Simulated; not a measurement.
# Run report: CrFeO3, single-point calculation

- system: CrFeO3 (R32, 10 atoms in the cell)
- method: DFT PBE+U, scalar-relativistic, plane waves, PAW, Ueff = 3.7 eV on Cr d; Ueff = 5.3 eV on Fe d, spin-polarised

The structure was built on a prototype by a generator; it need not be a known phase. Figures and captions count atoms from 1; the log counts them from 0 in places.

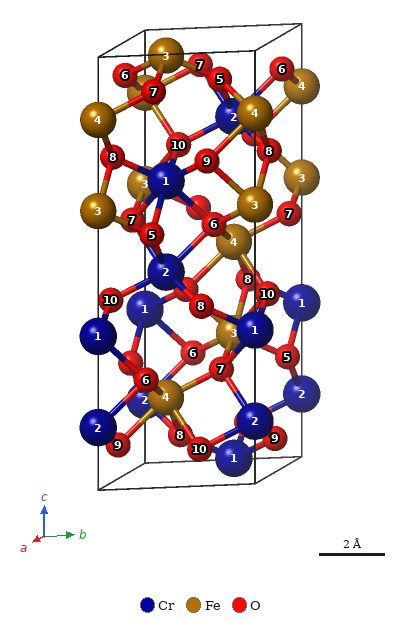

Fig. 1: The structure (ball-and-stick view of the cell 3 times as large as that of the calculation, set on its symmetry axes, seen slightly off an axis; atoms are numbered from 1 in the order of the input).

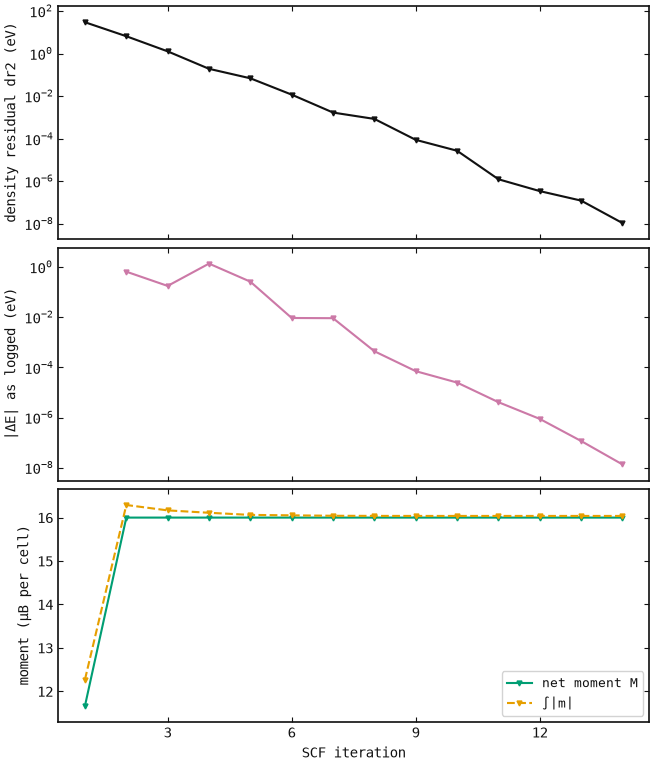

Fig. 2: Convergence of the self-consistent field: density residual dr2, size of the energy change and magnetic moment against the SCF iteration. The residual falls at every step. The net moment goes from 11.7 to 16.0 μB per cell.

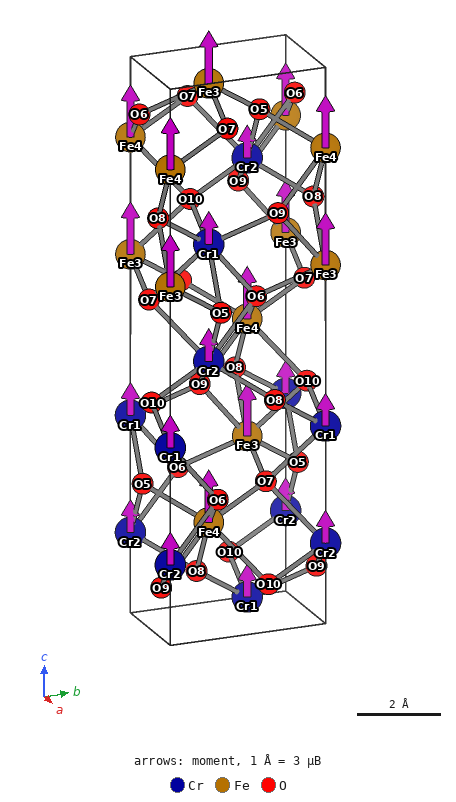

Fig. 3: Magnetic moments of the sites as pink arrows (ball-and-stick view of the cell 3 times as large as that of the calculation, set on its symmetry axes, seen slightly off an axis; atoms are numbered from 1 in the order of the input); small moments hardly show. The run is collinear, so the axis drawn is arbitrary. Site moments: Fe3, Fe4 (3.92 μB); Cr1, Cr2 (2.47 μB); O5, O6, O7 (0.18 μB); O8, O9, O10 (0.13 μB). They are counted near the atoms and needn't add up to the moment of the cell.

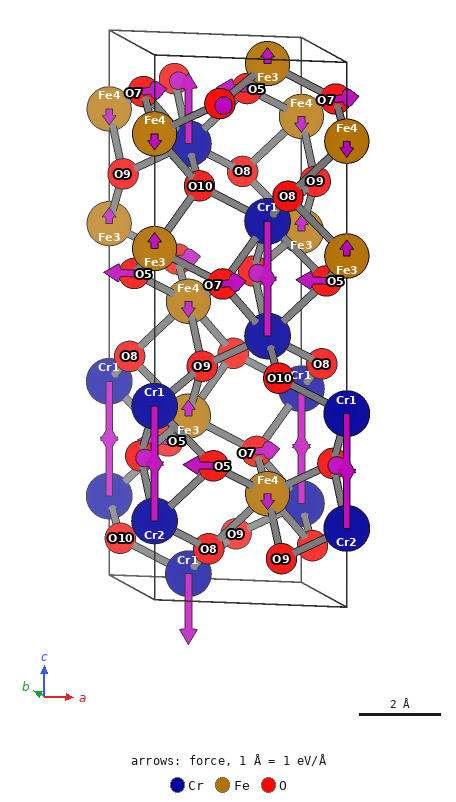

Fig. 4: Forces on the atoms as pink arrows (ball-and-stick view of the cell 3 times as large as that of the calculation, set on its symmetry axes, seen slightly off an axis; atoms are numbered from 1 in the order of the input); the smallest are left out. The largest act on Cr1, Cr2 (1.80 eV/Å); O5, O6, O7 (0.81 eV/Å). The geometry is not a stationary point of this energy.

The input and output of the run follow.

**Input file**
```yaml
crystal:
  lattice:
    - [2.50002062, 1.44338758, 4.55607834]
    - [-2.50002062, 1.44338758, 4.55607834]
    - [0.0, -2.88677516, 4.55607834]
  atoms:
    - { symbol: Cr, position: [0.3553, 0.3553, 0.3553], spin: 3.0 }
    - { symbol: Cr, position: [0.1447, 0.1447, 0.1447], spin: 3.0 }
    - { symbol: Fe, position: [0.6447, 0.6447, 0.6447], spin: 4.0 }
    - { symbol: Fe, position: [0.8553, 0.8553, 0.8553], spin: 4.0 }
    - { symbol: O, position: [0.5559, 0.9441, 0.25] }
    - { symbol: O, position: [0.25, 0.5559, 0.9441] }
    - { symbol: O, position: [0.9441, 0.25, 0.5559] }
    - { symbol: O, position: [0.4441, 0.0559, 0.75] }
    - { symbol: O, position: [0.75, 0.4441, 0.0559] }
    - { symbol: O, position: [0.0559, 0.75, 0.4441] }
basis:
  ecutwfc: 420
kpoints:
  mp_grid: { grid: [6, 6, 6] }
hamiltonian:
  xc: pbe
  hubbard:
    sites:
      - { species: Cr, l: d, u_eff: 3.7 }
      - { species: Fe, l: d, u_eff: 5.3 }
scf:
  occupations: { method: gaussian, width: 0.1 }
  lower_state_search: "off"
output:
  forces: true
  stress: true
  eigenvalues: true
  populations: true
magnetization:
  spin_polarized: true
```

Launch command:
```bash
dft run input.yaml --threads 8 --pin off --max-ram 22528MiB --backend cpu --events-out ev --progress --plain --runs-dir out
```

**Output**
```
Cr: projections on atomic orbitals take those of the free atom [Ne] 3s2 3p6 3d5 4s1, of charge +0.00 (hamiltonian.pseudopotentials.projection_atoms); the dataset's partial waves leave at most 7.0e-7 of an orbital's norm unspanned inside its sphere
Fe: projections on atomic orbitals take those of the free atom [Ne] 3s2 3p6 3d6 4s2, of charge +0.00 (hamiltonian.pseudopotentials.projection_atoms); the dataset's partial waves leave at most 1.1e-6 of an orbital's norm unspanned inside its sphere
O: projections on atomic orbitals take those of the free atom [He] 2s2 2p4, of charge +0.00 (hamiltonian.pseudopotentials.projection_atoms); the dataset's partial waves leave at most 1.9e-8 of an orbital's norm unspanned inside its sphere
Engine: dft, aarch64-unknown-linux-gnu
Pseudopotentials: kind: paw
Pseudopotential: Cr, paw, valence charge 14, recommended cutoff 420 eV (normal), Cr.paw
Pseudopotential: Fe, paw, valence charge 16, recommended cutoff 420 eV (normal), Fe.paw
Pseudopotential: O, paw, valence charge 6, recommended cutoff 420 eV (normal), O.paw
Functional definition: PBE
  parameter kappa = 0.804
  parameter beta = 0.06672455060314922
  exchange = pbe_x(kappa = kappa, mu = beta*pi^2/3)
  correlation = pbe_c(beta = beta)
Crystal: 10 atoms, lattice volume = 98.644 Å³
Basis set: ecut = 420 eV, 1905 PW (Γ), exchange–correlation on 80×80×80 points (8 copies of the dense FFT grid, shifted against one another)
Bands: 66, of which v1, the nominal top of the filled ones, is band 48 counted from 1 (47 counted from 0)
Symmetry: 6 space group operations
Space group: R32 (ITA 155), of the structure as read, at distance tolerance 4.6e-5 Å
Magnetic group: BNS 155.45 (UNI 1275), of the structure as read, at distance tolerance 4.6e-5 Å
k-points: 32 of 216 (time reversal used)
Non-local potential: Cr, projectors of the file, l = 0: 3, l = 1: 2, l = 2: 3, l = 3: 1
Non-local potential: Fe, projectors of the file, l = 0: 3, l = 1: 2, l = 2: 3, l = 3: 1
Non-local potential: O, projectors of the file, l = 0: 2, l = 1: 2, l = 2: 1
PAW form: soft (Blöchl's): semilocal exchange-correlation on the pseudo side does not see the compensation charge
PAW one-centre angular grid: Cr, 590 points (default); XC on 64 Gauss nodes
PAW one-centre angular grid: Fe, 590 points (default); XC on 64 Gauss nodes
PAW one-centre angular grid: O, 110 points (default); XC on 64 Gauss nodes
Initial density: superposition of atomic densities (chi_scale 0.1, normalization cell, long waves kept (reshape's long-wave potential 0.01 eV rms))
Starting moments: Σ|m| = 14 μB on 4 of 10 sites
Initial wavefunctions: pseudopotential atomic-orbital guess
Functional: x = pbe(κ = 0.804, μ = 0.2195149727645171), c = pbe(β = 0.06672455060314922)
SCF iter   1: F=—  HF=-19110.350819 eV  |F-HF|=—  |Δ(HF+E_count)|=         —  Δρ=9.32e-2 (↑7.64e-2 ↓9.32e-2)  dr2=3.02e1  dr2_m=5.84e-1  M=11.667 μB ∫|m|=12.273 μB  β_m=0.30  ethr=3.10e-3  ⟨swp⟩=5.8  Hψ=12991  notcnv=0  defer=25
preconditioner: auto → Kerker (q_TF=auto, 2.716 Å⁻¹)  [metal: Δε(μ)=0.001 eV  Ē_g=12.141 eV  σ=0.100 eV  W_gap=0.01  n_scr=26 (ndim 8)  ℏωp=29.9 eV  f_vac=0.000  D(μ)=11.34/eV (n_scr^D=156)]
spin=Collinear: Kerker preconditioning applied to the charge; magnetization (m = ρ↑ − ρ↓) channel mixes plain (no charge-response kernel on spin).
SCF iter   2: F=—  HF=-19111.010066 eV  |F-HF|=—  |Δ(HF+E_count)|=   6.59e-1  Δρ=8.72e-2 (↑7.37e-2 ↓8.72e-2)  dr2=6.63e0  dr2_m=4.08e0  M=16.000 μB ∫|m|=16.290 μB  β_m=0.30  ethr=3.10e-3  ⟨swp⟩=2.8  Hψ=9219  notcnv=0  defer=388
Mixer restart at iter 2: flushing history
preconditioner: auto → Resta (q_TF=auto, 2.716 Å⁻¹)  ε∞=7.2  [insulator: Δε(μ)=0.812 eV  Ē_g=12.045 eV  σ=0.100 eV  W_gap=1.00  n_scr=26 (ndim 8)  ℏωp=29.9 eV  f_vac=0.000  D(μ)=0.00/eV (n_scr^D=0)  ε∞_Penn≈7.2]
spin=Collinear: Resta preconditioning applied to the charge; magnetization (m = ρ↑ − ρ↓) channel mixes plain (no charge-response kernel on spin).
spin-set hold released at iteration 2 (the charge has settled, or the pull on large starting moments outlasts its swing): the magnetisation degrees of freedom join the quasi-Newton model from the next iteration; the mixer history was flushed
SCF iter   3: F=—  HF=-19111.188113 eV  |F-HF|=—  |Δ(HF+E_count)|=   1.78e-1  Δρ=5.31e-2 (↑4.63e-2 ↓5.31e-2)  dr2=1.29e0  dr2_m=1.84e0  M=16.000 μB ∫|m|=16.166 μB  β_m=0.49  ethr=3.10e-3  ⟨swp⟩=3.0  Hψ=8056  notcnv=0  defer=390
SCF iter   4: F=—  HF=-19112.563152 eV  |F-HF|=—  |Δ(HF+E_count)|=    1.38e0  Δρ=1.88e-2 (↑1.65e-2 ↓1.88e-2)  dr2=1.95e-1  dr2_m=1.97e-1  M=16.000 μB ∫|m|=16.111 μB  β_m=0.57  ethr=1.35e-3  ⟨swp⟩=2.1  Hψ=6773  notcnv=0  defer=394
SCF iter   5: F=—  HF=-19112.825781 eV  |F-HF|=—  |Δ(HF+E_count)|=   2.63e-1  Δρ=7.59e-3 (↑7.59e-3 ↓3.37e-3)  dr2=6.98e-2  dr2_m=1.47e-2  M=16.000 μB ∫|m|=16.062 μB  β_m=0.59  ethr=2.03e-4  ⟨swp⟩=2.1  Hψ=6501  notcnv=0  defer=394
SCF iter   6: F=—  HF=-19112.835158 eV  |F-HF|=—  |Δ(HF+E_count)|=   9.38e-3  Δρ=4.31e-3 (↑2.81e-3 ↓4.31e-3)  dr2=1.19e-2  dr2_m=7.72e-3  M=16.000 μB ∫|m|=16.052 μB  β_m=0.79  ethr=7.27e-5  ⟨swp⟩=2.5  Hψ=6889  notcnv=0  defer=382
SCF iter   7: F=—  HF=-19112.844368 eV  |F-HF|=—  |Δ(HF+E_count)|=   9.21e-3  Δρ=1.06e-3 (↑1.06e-3 ↓9.40e-4)  dr2=1.71e-3  dr2_m=4.87e-4  M=16.000 μB ∫|m|=16.042 μB  β_m=0.81  ethr=1.24e-5  ⟨swp⟩=2.0  Hψ=7542  notcnv=0  defer=380
SCF iter   8: F=—  HF=-19112.844811 eV  |F-HF|=—  |Δ(HF+E_count)|=   4.43e-4  Δρ=5.38e-4 (↑4.91e-4 ↓5.38e-4)  dr2=8.59e-4  dr2_m=2.71e-5  M=16.000 μB ∫|m|=16.039 μB  β_m=0.76  ethr=1.78e-6  ⟨swp⟩=2.0  Hψ=6308  notcnv=0  defer=380
SCF iter   9: F=—  HF=-19112.844740 eV  |F-HF|=—  |Δ(HF+E_count)|=   7.12e-5  Δρ=2.39e-4 (↑1.54e-4 ↓2.39e-4)  dr2=8.92e-5  dr2_m=1.25e-5  M=16.000 μB ∫|m|=16.038 μB  β_m=0.82  ethr=8.95e-7  ⟨swp⟩=2.0  Hψ=5875  notcnv=0  defer=380
SCF iter  10: F=—  HF=-19112.844765 eV  |F-HF|=—  |Δ(HF+E_count)|=   2.50e-5  Δρ=1.32e-4 (↑8.57e-5 ↓1.32e-4)  dr2=2.74e-5  dr2_m=2.64e-6  M=16.000 μB ∫|m|=16.038 μB  β_m=0.91  ethr=9.29e-8  ⟨swp⟩=2.0  Hψ=5943  notcnv=0  defer=380
SCF iter  11: F=—  HF=-19112.844769 eV  |F-HF|=—  |Δ(HF+E_count)|=   4.13e-6  Δρ=1.54e-5 (↑1.45e-5 ↓1.54e-5)  dr2=1.25e-6  dr2_m=1.85e-8  M=16.000 μB ∫|m|=16.038 μB  β_m=0.96  ethr=2.85e-8  ⟨swp⟩=2.4  Hψ=7146  notcnv=0  defer=380
SCF iter  12: F=—  HF=-19112.844770 eV  |F-HF|=—  |Δ(HF+E_count)|=   8.90e-7  Δρ=1.16e-5 (↑7.18e-6 ↓1.16e-5)  dr2=3.47e-7  dr2_m=1.19e-8  M=16.000 μB ∫|m|=16.038 μB  β_m=0.98  ethr=1.30e-9  ⟨swp⟩=2.0  Hψ=5389  notcnv=0  defer=380
SCF iter  13: F=—  HF=-19112.844770 eV  |F-HF|=—  |Δ(HF+E_count)|=   1.17e-7  Δρ=7.50e-6 (↑7.50e-6 ↓7.03e-6)  dr2=1.24e-7  dr2_m=1.45e-8  M=16.000 μB ∫|m|=16.038 μB  β_m=0.82  ethr=1.04e-10  ⟨swp⟩=10.9  Hψ=17401  notcnv=0
SCF iter  14: F=-19112.844770 eV  HF=-19112.844770 eV  |F-HF|=7.31e-9  |Δ(HF+E_count)|=   1.36e-8  Δρ=2.50e-6 (↑1.25e-6 ↓2.50e-6)  dr2=1.09e-8  dr2_m=6.42e-10  M=16.000 μB ∫|m|=16.038 μB  ethr=1.04e-10  ⟨swp⟩=3.6  Hψ=11096  notcnv=0
SCF 1 converged in 14 iterations: F = -19112.844770 eV  dr2 = 1.09e-8
  greatest PAW one-centre occupation: 1.002 electrons in one spin orbital (limit 2), on the Fe atom at site 3 (counted from 0), in its partial waves of l = 1
SCF converged after 14 iterations
Magnetization: 16.0000 μB (56.0000 up, 40.0000 down)
Absolute magnetization: 16.0441 μB (∫|ρ↑−ρ↓|, with the PAW one-centre terms)
Spin contamination: 0.0663 ħ² per cell (⟨S²⟩ above its minimum at these occupations)
Per-site moments (μB) at R_I (Å): [(2.4738733608160457, 0.7965411691550371), (2.473873360816045, 0.7965411691550368), (3.9244244595840385, 0.7965411691550373), (3.924424459584038, 0.7965411691550374), (0.18154840541254963, 0.7965411691550373), (0.18154840541254996, 0.7965411691550373), (0.18154840541254966, 0.7965411691550374), (0.13254818583063305, 0.7965411691550369), (0.13254818583063374, 0.796541169155037), (0.13254818583063357, 0.7965411691550368)]
Free energy (F): -19112.844770 eV
Harris-Foulkes:  -19112.844770 eV  (|F-HF|=7.31e-9)
Internal energy: -19112.844770 eV  (E = F + TS)
E sigma→0 (E₀):  -19112.844770 eV
Fermi energy:    12.471721 eV
--- Per-component energies (eV) ---
  E_band       = -1133.007384
  E_kinetic    = 2403.424499
  E_local      = -9923.780345  (includes V_loc(G=0)·N_el)
  E_nonlocal   = 900.181698
  E_hartree    = 4008.050131
  E_xc         = -949.935320
  E_vxc        = -1214.264154  (∫ρ·V_xc dr)
  E_hubbard    = 7.157661  (on-site DFT+U / exact-exchange correction)
  E_vhub       = -32.045044  (the Hubbard potential's part of the band-sum identity)
  E_paw        = -6071.568160  (= ΣΔE_a)
  E_vpaw       = -1282.645612  (= ΣTr[D̂ρ^β])
  E_aug_tail   = 0.017814  (compensation charges beyond the density's cutoff)
  E_ewald      = -9486.392747
  E_smearing   = -0.000000  (= −TS)
  E_closure    = 0.000000  (closes the sum)
  Σ components = -19112.844770   (vs F -19112.844770, Δ=0.00e0)
--- Forces (eV/Å), atoms counted from 1 ---
  atom   1  Cr    -0.00000000    -0.00000000    -1.79992851
  atom   2  Cr    -0.00000000     0.00000000     1.79992851
  atom   3  Fe    -0.00000000     0.00000000     0.41863082
  atom   4  Fe    -0.00000000    -0.00000000    -0.41863082
  atom   5  O     -0.81204938     0.00000000     0.00000000
  atom   6  O      0.40602469    -0.70325539     0.00000000
  atom   7  O      0.40602469     0.70325539     0.00000000
  atom   8  O      0.09353105    -0.00000000     0.00000000
  atom   9  O     -0.04676552     0.08100026     0.00000000
  atom  10  O     -0.04676552    -0.08100026     0.00000000
  max |Σ_I F_I| component: 5.00e-16 eV/Å
--- Stress (GPa, compression-positive) ---
       16.570206       0.000000       0.000000
        0.000000      16.570206       0.000000
        0.000000       0.000000       8.375229
  P = ⅓ Tr σ = 13.8385 GPa (138.385 kbar)
--- Band table (eV; the first three rows and the last of 64) ---
  k-point 0 ↑: bands = ["-80.3259", "-80.3236", "-61.0111", "-61.0010", "-46.2954", "-46.2776", "-46.2776", "-46.2751", "-46.2751", "-46.2686", "-32.3757", "-32.3757", "-32.3630", "-32.3630", "-32.3541", "-32.2631", "-7.7853", "-6.3492", "-6.3492", "-6.1833", "-5.9880", "-5.9880", "3.0081", "3.0653", "3.0653", "3.1022", "3.1022", "3.3994", "3.7524", "3.7524", "3.9896", "3.9896", "5.5994", "5.7265", "6.0559", "6.0559", "6.7912", "6.7912", "7.3008", "7.3900", "8.1601", "8.1601", "8.5427", "8.7845", "8.7845", "9.2487", "9.2487", "9.6093", "9.7040", "10.5581", "10.5581", "11.0750", "11.0750", "11.2401", "11.2401", "11.2971", "14.6259", "14.6259", "15.1768", "15.1768", "16.2718", "20.0838", "22.0899", "23.3626", "23.3815", "23.5091"]
  k-point 1 ↑: bands = ["-80.3261", "-80.3237", "-61.0111", "-61.0014", "-46.2952", "-46.2782", "-46.2775", "-46.2751", "-46.2745", "-46.2686", "-32.3778", "-32.3754", "-32.3645", "-32.3621", "-32.3509", "-32.2638", "-7.6747", "-6.3996", "-6.3566", "-6.1816", "-6.0451", "-6.0066", "2.9398", "3.0420", "3.0749", "3.1204", "3.2050", "3.4299", "3.6774", "3.7861", "3.9464", "3.9791", "5.5801", "5.7171", "5.9381", "6.2361", "6.4851", "6.7971", "7.5291", "7.7604", "7.9579", "8.3344", "8.7366", "8.8457", "8.8562", "9.0409", "9.1671", "9.6667", "9.6977", "10.1513", "10.5054", "10.8443", "10.9985", "11.2563", "11.3302", "11.4733", "14.6133", "14.6745", "15.0374", "15.1095", "16.8256", "20.5594", "21.7224", "22.4712", "22.6495", "23.2534"]
  k-point 2 ↑: bands = ["-80.3263", "-80.3240", "-61.0114", "-61.0022", "-46.2947", "-46.2788", "-46.2776", "-46.2749", "-46.2738", "-46.2688", "-32.3801", "-32.3759", "-32.3657", "-32.3612", "-32.3457", "-32.2654", "-7.3737", "-6.6003", "-6.3715", "-6.1781", "-6.1379", "-6.0467", "2.9431", "2.9742", "3.0795", "3.1726", "3.3024", "3.4628", "3.5093", "3.8149", "3.9113", "3.9987", "5.4979", "5.6706", "5.9930", "6.3182", "6.5800", "6.8116", "7.6497", "7.7483", "8.0540", "8.3404", "8.6097", "8.8369", "9.0446", "9.2182", "9.3493", "9.5001", "9.7014", "9.7974", "10.4708", "10.6137", "10.7750", "11.0914", "11.5153", "11.6731", "14.6046", "14.6672", "14.7612", "15.0742", "18.1019", "20.7782", "21.4987", "21.6994", "21.8595", "23.0070"]
  k-point 31 ↓: bands = ["-75.2376", "-75.2363", "-57.8694", "-57.8643", "-41.3346", "-41.3138", "-41.3138", "-41.3087", "-41.3042", "-41.3042", "-29.3454", "-29.3454", "-29.3074", "-29.3074", "-29.2137", "-29.1418", "-6.7338", "-6.6060", "-5.7437", "-5.7437", "-5.5626", "-5.5626", "6.4598", "6.6215", "6.6721", "6.6721", "6.9460", "6.9460", "7.2638", "7.5668", "7.7086", "7.7086", "7.8220", "7.8220", "8.8387", "9.1791", "9.4978", "9.4978", "9.6228", "9.6228", "13.4609", "13.4609", "13.5786", "13.5786", "13.7100", "13.9850", "14.3292", "14.3292", "14.9589", "14.9589", "15.6811", "15.6811", "16.1251", "16.1485", "16.1485", "16.2847", "16.8248", "16.8248", "17.3199", "17.3199", "19.4994", "19.8674", "23.8243", "24.0239", "24.2867", "24.2867"]
Occupation matrices written to [file]
--- Löwdin populations: 10 sites ---
  site symbol       q [e]    m [muB]
     0     Cr     12.7008     3.0186
     1     Cr     12.7008     3.0186
     2     Fe     14.3115     4.1716
     3     Fe     14.3115     4.1716
     4      O      6.9232     0.2901
     5      O      6.9232     0.2901
     6      O      6.9232     0.2901
     7      O      6.8875     0.1952
     8      O      6.8875     0.1952
     9      O      6.8875     0.1952
  spilling = 0.005657 (of n_electrons = 96.000000)
```

**Key numbers**

| quantity | value |
| --- | --- |
| outcome | converged |
| space group (tolerance 0.01 Å) | R32 (155) |
| electrons treated | 96 |
| free energy | −19112.8448 eV |
| Fermi energy | 12.472 eV |
| gap on the k-point mesh | 1.44 eV |
| net moment of the cell | 16.00 μB |
| integrated absolute moment | 16.04 μB |
| pressure | 13.84 GPa |
| largest force (length of the vector) | 1.800 eV/Å |
| hardware | 8 threads of Arm Neoverse V1, 24 GiB of memory available, shared host |
| wall time | 13 s (CPU time 92 s) |
| peak memory | 0.83 GiB |

**Notes**

The electronic state found may not be the lowest one. The cell is under a pressure of 13.8 GPa at this level, so it is not at its equilibrium volume.
